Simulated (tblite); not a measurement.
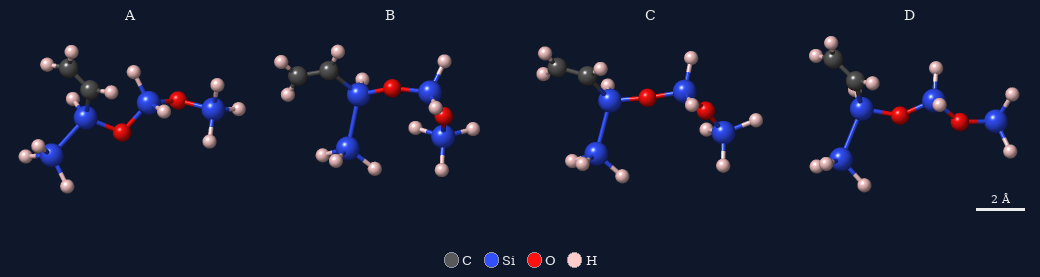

4 geometries from one relaxation of C2H12O2Si4, in shuffled order. The picture is a ball-and-stick view, seen at a tilt.

Theory: GFN2-xTB geometry optimisation, gas phase (tblite 0.8.0). 

Put them in the order of the run, from the start to the converged end.

A, D, C, B. They are steps 0, 64, 132, 233, at +43.1 kcal/mol, +3.82 kcal/mol, +1.81 kcal/mol relative to the last. Over 233 geometry steps the energy falls by 43.1 kcal/mol. An H atom moves most after the best rigid fit: 3.63 Å. By element the largest moves are H 3.63 Å, O 2.48 Å, Si 1.84 Å, C 1.37 Å. Among the contacts that change: Si–Si 2.728 → 3.149 Å, Si–Si 2.762 → 3.166 Å, O–Si 1.733 → 1.617 Å, O–Si 1.712 → 1.611 Å. Among the angles between lasting bonds that change: Si–O–Si 105.9° → 156.7°, Si–O–Si 106.4° → 151.9°, H–Si–H 105.6° → 118.1°. Among other motions, groups turn about O–Si by about 165°, O–Si by about 145°, O–Si by about 135°. Cost: 2.4 s on 1 thread of Arm Neoverse V2, with other jobs on the host.
